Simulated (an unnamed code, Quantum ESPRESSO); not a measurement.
# Gate doping of 1T-MgBr2, 1 layer, part 2 of 7

How rigid are the bands of 1T-MgBr2, 1 layer under field-effect doping?

Quantum ESPRESSO 7.5; plane-wave DFT, PBE, GBRV ultrasoft pseudopotentials; geometry by the unnamed code with PAW datasets.

So far: The starting structure; Geometry from the unnamed code.

### 3. Ground state: neutral sheet, no gate

The neutral sheet is the reference for densities and bands.

Level of this step: plane-wave DFT, PBE, GBRV ultrasoft pseudopotentials (Quantum ESPRESSO 7.5).

g0.in

```
&control
  prefix = 'g0'
  outdir = './out'
  pseudo_dir = './pseudo'
  calculation = 'scf'
  tprnfor = .true.
  tefield = .true.
  dipfield = .true.
/
&system
  ibrav = 0
  nat = 3
  ntyp = 2
  ecutwfc = 40
  ecutrho = 200
  occupations = 'smearing'
  smearing = 'fd'
  degauss = 0.004
  edir = 3
  emaxpos = 0.224965
  eopreg = 0.01
  eamp = 0.0
  nbnd = 18
/
&electrons
  conv_thr = 1e-07
  mixing_beta = 0.4
  electron_maxstep = 120
  mixing_mode = 'local-TF'
/
ATOMIC_SPECIES
  Br  79.9040  br_pbe_v1.4.uspp.F.UPF
  Mg  24.3050  mg_pbe_v1.4.uspp.F.UPF
CELL_PARAMETERS angstrom
  3.88116207667494 0.00000000000000 0.00000000000000
  -1.94058103833747 3.36118495460527 -0.00000000000000
  0.00000000000000 0.00000000000000 24.47621236300000
ATOMIC_POSITIONS crystal
  Br  0.666666666667 0.333333333333 0.438425020650
  Mg  0.000000000000 -0.000000000000 0.500000197137
  Br  0.333333333333 0.666666666667 0.561574782213
K_POINTS automatic
  12 12 1 0 0 0
```

Command:

```console
$ OMP_NUM_THREADS=1 mpirun -n 4 pw.x -nk 4 -in g0.in > g0.out
```

The log of the run:

```text
Program PWSCF v.7.5 starts
[citation notice left out]

     Parallel version (MPI & OpenMP), running on       4 processor cores
     Number of MPI processes:                 4
     Threads/MPI process:                     1

     MPI processes distributed on     1 nodes
[...]
Current dimensions of program PWSCF are:
     Max number of different atomic species (ntypx) = 10
     Max number of k-points (npk) =  40000
     Max angular momentum in pseudopotentials (lmaxx) =  4
     Presently no symmetry can be used with electric field

     K-points division:     npool     =       4
     Subspace diagonalization in iterative solution of the eigenvalue problem:
     a serial algorithm will be used

     G-vector sticks info
     --------------------
     sticks:   dense  smooth     PW     G-vecs:    dense   smooth      PW
     Sum         745     595    199               103157    73681   13587

     Using Slab Decomposition

     bravais-lattice index     =            0
     lattice parameter (alat)  =       7.3343  a.u.
     unit-cell volume          =    2154.7406 (a.u.)^3
     number of atoms/cell      =            3
     number of atomic types    =            2
     number of electrons       =        24.00
     number of Kohn-Sham states=           18
     kinetic-energy cutoff     =      40.0000  Ry
     charge density cutoff     =     200.0000  Ry
     scf convergence threshold =      1.0E-07
     mixing beta               =       0.4000
     number of iterations used =            8  local-TF  mixing
     Exchange-correlation=  SLA  PW   PBX  PBC
                           (   1   4   3   4   0   0   0)

     celldm(1)=   7.334333  celldm(2)=   0.000000  celldm(3)=   0.000000
     celldm(4)=   0.000000  celldm(5)=   0.000000  celldm(6)=   0.000000

     crystal axes: (cart. coord. in units of alat)
               a(1) = (   1.000000   0.000000   0.000000 )
               a(2) = (  -0.500000   0.866025  -0.000000 )
               a(3) = (   0.000000   0.000000   6.306413 )

     reciprocal axes: (cart. coord. in units 2 pi/alat)
               b(1) = (  1.000000  0.577350 -0.000000 )
               b(2) = (  0.000000  1.154701  0.000000 )
               b(3) = ( -0.000000  0.000000  0.158569 )

     PseudoPot. # 1 for Br read from file:
     ./pseudo/br_pbe_v1.4.uspp.F.UPF
     Pseudo is Ultrasoft + core correction, Zval =  7.0
     Generated by new atomic code, or converted to UPF format
     Using radial grid of  879 points,  6 beta functions with:
                l(1) =   0
                l(2) =   0
                l(3) =   1
                l(4) =   1
                l(5) =   2
                l(6) =   2
     Q(r) pseudized with  8 coefficients,  rinner =    1.100   1.100   1.100
                                                       1.100   1.100

     PseudoPot. # 2 for Mg read from file:
     ./pseudo/mg_pbe_v1.4.uspp.F.UPF
     Pseudo is Ultrasoft, Zval = 10.0
     Generated by new atomic code, or converted to UPF format
     Using radial grid of  821 points,  7 beta functions with:
                l(1) =   0
                l(2) =   0
                l(3) =   0
                l(4) =   1
                l(5) =   1
                l(6) =   2
                l(7) =   2
     Q(r) pseudized with  8 coefficients,  rinner =    1.200   1.200   1.200
                                                       1.200   1.200

     atomic species   valence    mass     pseudopotential
     Br                7.00    79.90400     Br( 1.00)
     Mg               10.00    24.30500     Mg( 1.00)

     No symmetry found

   Cartesian axes

     site n.     atom                  positions (alat units)
         1        Br     tau(   1) = (   0.5000000   0.2886751   2.7648894  )
         2        Mg     tau(   2) = (   0.0000000   0.0000000   3.1532079  )
         3        Br     tau(   3) = (  -0.0000000   0.5773503   3.5415227  )

     number of k points=    74  Fermi-Dirac smearing, width (Ry)=  0.0040
                       cart. coord. in units 2pi/alat
        k(    1) = (   0.0000000   0.0000000   0.0000000), wk =   0.0138889
        k(    2) = (   0.0000000   0.0962250   0.0000000), wk =   0.0277778
        k(    3) = (   0.0000000   0.1924501   0.0000000), wk =   0.0277778
        k(    4) = (   0.0000000   0.2886751   0.0000000), wk =   0.0277778
        k(    5) = (   0.0000000   0.3849002   0.0000000), wk =   0.0277778
        k(    6) = (   0.0000000   0.4811252   0.0000000), wk =   0.0277778
        k(    7) = (   0.0000000  -0.5773503   0.0000000), wk =   0.0138889
        k(    8) = (   0.0833333   0.0481125   0.0000000), wk =   0.0277778
        k(    9) = (   0.0833333   0.1443376   0.0000000), wk =   0.0277778
        k(   10) = (   0.0833333   0.2405626   0.0000000), wk =   0.0277778
[...]
k(   74) = (  -0.5000000  -0.8660254   0.0000000), wk =   0.0138889

     Dense  grid:   103157 G-vectors     FFT dimensions: (  36,  36, 216)

     Smooth grid:    73681 G-vectors     FFT dimensions: (  30,  30, 192)

     Initial potential from superposition of free atoms

     starting charge      23.6997, renormalised to      24.0000

     negative rho (up, down):  7.218E-04 0.000E+00

     Adding external electric field

     Computed dipole along edir(3) :
        Dipole               -0.0000 Ry au,         -0.0000 Debye
        Dipole field         -0.0000 Ry au,

        Potential amp.        0.0000 Ry
        Total length         45.7908 bohr

     Starting wfcs are   13 randomized atomic wfcs +    5 random wfcs

     Self-consistent Calculation

     iteration #  1     ecut=    40.00 Ry     beta= 0.40
     Davidson diagonalization with overlap
     ethr =  1.00E-02,  avg # of iterations =  7.5

     Threshold (ethr) on eigenvalues was too large:
     Diagonalizing with lowered threshold

     Davidson diagonalization with overlap
     ethr =  3.46E-04,  avg # of iterations =  5.8

     negative rho (up, down):  1.242E-04 0.000E+00

     Adding external electric field

     Computed dipole along edir(3) :
        Dipole               -0.0196 Ry au,         -0.0499 Debye
        Dipole field         -0.0001 Ry au,

        Potential amp.        0.0105 Ry
        Total length         45.7908 bohr

     total energy              =    -219.37226553 Ry
     estimated scf accuracy    <       0.08327485 Ry

     iteration #  2     ecut=    40.00 Ry     beta= 0.40
[...]
negative rho (up, down):  1.271E-06 0.000E+00

[...]
Dipole               -0.0744 Ry au,         -0.1891 Debye
[...]
total energy              =    -219.34384405 Ry
     estimated scf accuracy    <       0.04937364 Ry

     iteration #  3     ecut=    40.00 Ry     beta= 0.40
[...]
negative rho (up, down):  2.426E-06 0.000E+00

[...]
Dipole               -0.0585 Ry au,         -0.1488 Debye
[...]
total energy              =    -219.34991626 Ry
     estimated scf accuracy    <       0.00377475 Ry

     iteration #  4     ecut=    40.00 Ry     beta= 0.40
[...]
negative rho (up, down):  4.632E-05 0.000E+00

[...]
Dipole               -0.0399 Ry au,         -0.1015 Debye
[...]
total energy              =    -219.34999689 Ry
     estimated scf accuracy    <       0.00043040 Ry

     iteration #  5     ecut=    40.00 Ry     beta= 0.40
[...]
negative rho (up, down):  1.271E-04 0.000E+00

[...]
Dipole               -0.0116 Ry au,         -0.0295 Debye
[...]
total energy              =    -219.35003379 Ry
     estimated scf accuracy    <       0.00006589 Ry

     iteration #  6     ecut=    40.00 Ry     beta= 0.40
[...]
negative rho (up, down):  4.937E-05 0.000E+00

[...]
Dipole               -0.0077 Ry au,         -0.0197 Debye
[...]
total energy              =    -219.35004485 Ry
     estimated scf accuracy    <       0.00000873 Ry

     iteration #  7     ecut=    40.00 Ry     beta= 0.40
[...]
negative rho (up, down):  1.803E-05 0.000E+00

[...]
Dipole               -0.0034 Ry au,         -0.0086 Debye
[...]
total energy              =    -219.35004703 Ry
     estimated scf accuracy    <       0.00000604 Ry

     iteration #  8     ecut=    40.00 Ry     beta= 0.40
[...]
negative rho (up, down):  4.676E-05 0.000E+00

[...]
Dipole               -0.0007 Ry au,         -0.0017 Debye
[...]
total energy              =    -219.35004672 Ry
     estimated scf accuracy    <       0.00000319 Ry

     iteration #  9     ecut=    40.00 Ry     beta= 0.40
[...]
negative rho (up, down):  1.268E-04 0.000E+00

[...]
Dipole                0.0003 Ry au,          0.0007 Debye
[...]
total energy              =    -219.35004665 Ry
     estimated scf accuracy    <       0.00000123 Ry

     iteration # 10     ecut=    40.00 Ry     beta= 0.40
[...]
negative rho (up, down):  8.950E-05 0.000E+00

[...]
Dipole                0.0003 Ry au,          0.0007 Debye
[...]
total energy              =    -219.35004657 Ry
     estimated scf accuracy    <       0.00000050 Ry

     iteration # 11     ecut=    40.00 Ry     beta= 0.40
[...]
negative rho (up, down):  7.914E-05 0.000E+00

[...]
Dipole               -0.0008 Ry au,         -0.0019 Debye
[...]
End of self-consistent calculation

          k = 0.0000 0.0000 0.0000 (  9303 PWs)   bands (ev):

   -79.1966 -45.9615 -45.9580 -45.9580 -18.4271 -17.9332  -7.6586  -5.3620
    -5.2715  -5.2715  -4.9568  -4.9568  -0.1893   1.0661   2.0949   2.1177
     2.5695   3.0390

          k = 0.0000 0.0962 0.0000 (  9261 PWs)   bands (ev):

   -79.1966 -45.9614 -45.9582 -45.9581 -18.3973 -17.9175  -7.6306  -5.6088
    -5.3378  -5.2557  -5.1522  -4.9740   0.0750   1.3326   2.1744   2.1978
     2.6275   3.1055

          k = 0.0000 0.1925 0.0000 (  9225 PWs)   bands (ev):

   -79.1966 -45.9614 -45.9587 -45.9582 -18.3129 -17.8752  -7.5692  -6.1571
    -5.6170  -5.4975  -5.2293  -5.0348   0.6495   1.8154   2.3511   2.4634
     2.7785   3.2715

          k = 0.0000 0.2887 0.0000 (  9223 PWs)   bands (ev):

   -79.1966 -45.9613 -45.9593 -45.9584 -18.1894 -17.8198  -7.5640  -6.7618
    -6.0210  -5.6861  -5.2486  -5.1313   1.0497   1.7976   2.5906   2.9343
     3.2319   3.4599

          k = 0.0000 0.3849 0.0000 (  9207 PWs)   bands (ev):

   -79.1966 -45.9612 -45.9599 -45.9585 -18.0519 -17.7712  -7.7535  -7.2112
    -6.1780  -5.8535  -5.3066  -5.2328   0.8691   1.8320   2.7515   3.3202
     3.6610   3.9164

          k = 0.0000 0.4811 0.0000 (  9176 PWs)   bands (ev):

   -79.1966 -45.9611 -45.9603 -45.9586 -17.9335 -17.7482  -8.0214  -7.4692
    -6.1101  -5.9664  -5.4013  -5.3076   0.5908   1.8566   2.5981   3.6708
     4.2205   4.6556

[...]
the Fermi energy is    -2.3038 ev

!    total energy              =    -219.35004660 Ry
     estimated scf accuracy    <       0.00000004 Ry
     smearing contrib. (-TS)   =       0.00000000 Ry
     internal energy E=F+TS    =    -219.35004660 Ry

     The total energy is F=E-TS. E is the sum of the following terms:
     one-electron contribution =    -919.02768283 Ry
     hartree contribution      =     456.97170123 Ry
     xc contribution           =     -69.26245017 Ry
     ewald contribution        =     311.96838517 Ry
     electric field correction =       0.00000000 Ry

     convergence has been achieved in  11 iterations

     negative rho (up, down):  7.914E-05 0.000E+00

     Forces acting on atoms (cartesian axes, Ry/au):

     atom    1 type  1   force =    -0.00000016    0.00000023   -0.00000837
     atom    2 type  2   force =    -0.00000017   -0.00000053   -0.00014341
     atom    3 type  1   force =     0.00000033    0.00000030    0.00015178

     Total force =     0.000209     Total SCF correction =     0.000748
     SCF correction compared to forces is large: reduce conv_thr to get better values

[...]
=------------------------------------------------------------------------------=
   JOB DONE.
=------------------------------------------------------------------------------=
```

This step gave:

```
free energy                          : -2984.4094 eV
Fermi energy                         : -2.304 eV
dipole along the normal              : -3.96e-4 e·Å
valence top, on the run's zero       : -4.957 eV
conduction bottom, on the run's zero : -0.1893 eV
gap by band count                    : 4.767 eV
```

The run needed 11 iterations to bring the estimated error under 1e-07 Ry.

### 4. Valence density

plot_num = 0 writes the valence density.

g0.rho.in

```
&inputpp
  prefix = 'g0'
  outdir = './out'
  filplot = 'g0.rho.dat'
  plot_num = 0
/
```

Command:

```console
$ OMP_NUM_THREADS=1 mpirun -n 4 pp.x -in g0.rho.in > g0.rho.out
```

The log of the run:

```text
[banner, memory and clock lines left out]
Program POST-PROC v.7.5 starts

          URL

     ./out/g0.save/

     IMPORTANT: XC functional enforced from input :
     Exchange-correlation= PBE
                           (   1   4   3   4   0   0   0)
     Any further DFT definition will be discarded
     Please, verify this is what you really want

     negative rho (up, down):  7.914E-05 0.000E+00

     Adding external electric field

     Computed dipole along edir(3) :
        Dipole               -0.0008 Ry au,         -0.0019 Debye
        Dipole field         -0.0000 Ry au,

        Potential amp.        0.0004 Ry
        Total length         45.7908 bohr

     Calling punch_plot, plot_num =   0
     Writing data to file  g0.rho.dat
     Message from routine chdens:
     namelist plot not found or invalid, exiting
```

Numbers from this step:

| Item | Value |
| --- | --- |
| electrons by integration | 24.00 e |

The valence density, planar mean oscillates, so the rows of the table below give means over windows of 2 Å about each position, cut where the curve ends. Its maxima inside the range that stand out by 2 % of the span (Å: e/Å³): 10.8: 0.354, 12.2: 1.19, 13.7: 0.354. Its minima: 11.7: 0.225, 12.8: 0.225.

Mean over planes. Valence density, planar mean against z; means over each step:

```
z (Å)  valence density, planar mean (e/Å³)
    6                               2.7e-6
    8                              0.00157
   10                                0.184
   12                                0.478
   14                                0.249
   16                              0.00725
   18                               1.2e-5
```

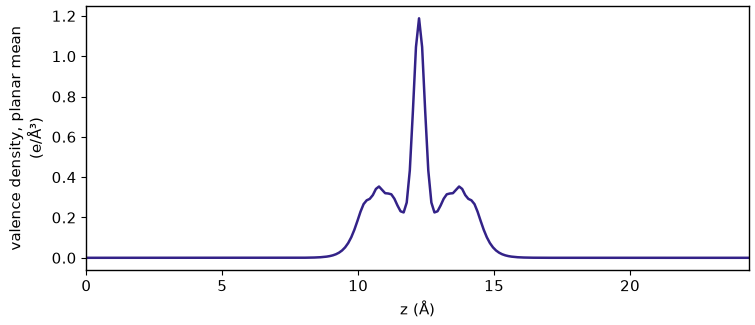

Valence density, planar mean against z.

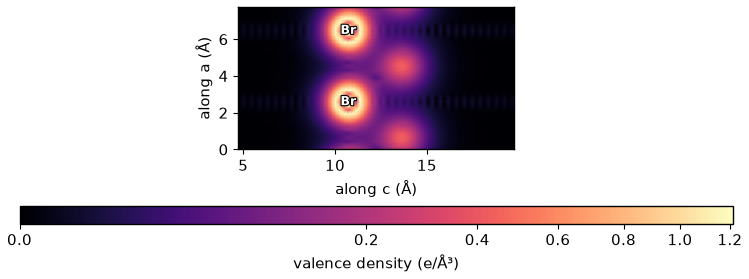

Valence density in the ca plane at fractional y = 0.333, with atoms of Br within 0.2 Å of it. It is the smooth field of the valence electrons, not physical close to the nuclei. The colour scale is stretched toward low values. The far vacuum is left out of the map.

### 5. Electrostatic potential

The neutral sheet's potential is written as the reference.

g0.pot.in

```
&inputpp
  prefix = 'g0'
  outdir = './out'
  filplot = 'g0.pot.dat'
  plot_num = 11
/
```

Command:

```console
$ OMP_NUM_THREADS=1 mpirun -n 4 pp.x -in g0.pot.in > g0.pot.out
```

[end of part 2 of 7]

[Logs are printed without paths, hosts, clocks, repeated set-up lines and the standing remarks that a program may print on its own settings, such as how far it seeks lower states.]

[Hosts, paths, dates, database ids (printed as entryN), source tags and the programs' standing remarks are cut or masked in the printed files.]

[Maps of the electrostatic potential energy from the unnamed code leave out the sawtooth potential of an applied field or a dipole correction, so their vacuum need not be flat; planar profiles and work functions include it.]
